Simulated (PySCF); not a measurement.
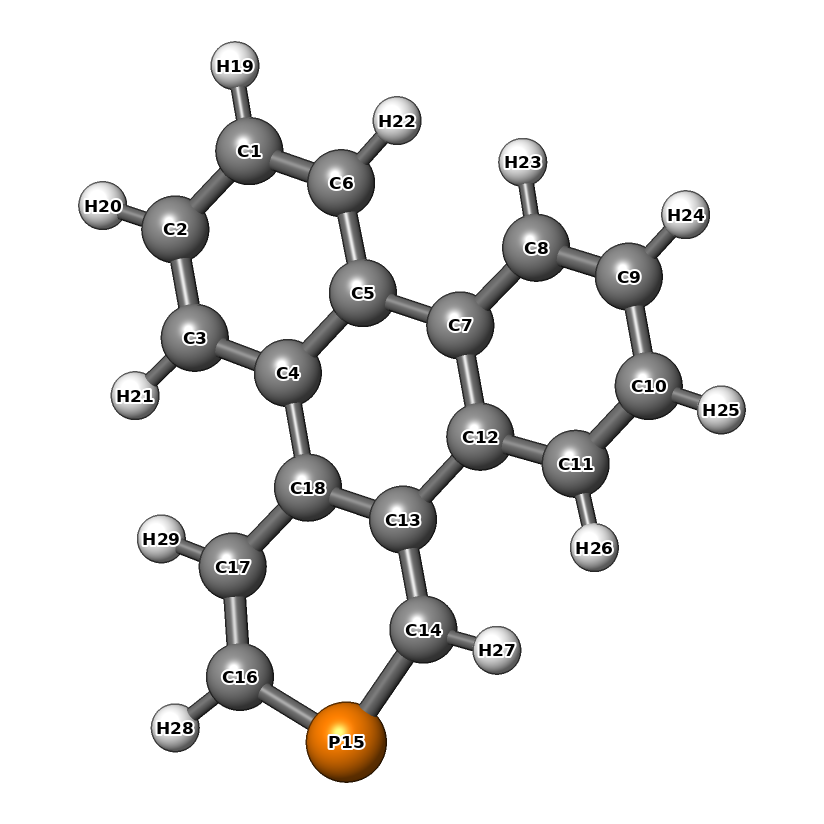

The thickness of each stick grows with its Mayer bond order. The computed structure is the end point of a GFN2-xTB optimisation. No frequency run is at hand to confirm it as a minimum. Level of theory: PBE0/def2-SVP (PySCF 2.14.0).

List the Mayer bond orders of C1–C2, C1–C6, C2–C3, C3–C4, C4–C5, C4–C18, C5–C6, C5–C7, C7–C8, C7–C12, C8–C9, C9–C10, C10–C11, C11–C12, C12–C13, C13–C14, C13–C18, C14–P15, P15–C16, C16–C17, C17–C18 (bonds between heavy atoms, one of each equivalent set).

| bond | Mayer order | length (Å) |
| --- | --- | --- |
| C1–C2 | 1.32 | 1.388 |
| C1–C6 | 1.44 | 1.373 |
| C2–C3 | 1.45 | 1.374 |
| C3–C4 | 1.33 | 1.404 |
| C4–C5 | 1.32 | 1.412 |
| C4–C18 | 1.09 | 1.453 |
| C5–C6 | 1.34 | 1.402 |
| C5–C7 | 1.09 | 1.451 |
| C7–C8 | 1.34 | 1.402 |
| C7–C12 | 1.32 | 1.411 |
| C8–C9 | 1.45 | 1.373 |
| C9–C10 | 1.32 | 1.388 |
| C10–C11 | 1.45 | 1.375 |
| C11–C12 | 1.34 | 1.403 |
| C12–C13 | 1.08 | 1.459 |
| C13–C14 | 1.42 | 1.397 |
| C13–C18 | 1.30 | 1.415 |
| C14–P15 | 1.38 | 1.721 |
| P15–C16 | 1.25 | 1.737 |
| C16–C17 | 1.52 | 1.368 |
| C17–C18 | 1.36 | 1.406 |

The geometry is semi-empirical. Around P such bond lengths and angles can be off by a tenth of an ångström or more and by several degrees, and values that hang on the shape move with them.

Timing: the TDDFT PBE0/def2-SVP run behind this (29 atoms in its input) needed 2.1 min (wall time) on one thread of Arm Neoverse V1, with a peak memory of 0.65 GiB. The host was shared with other jobs.
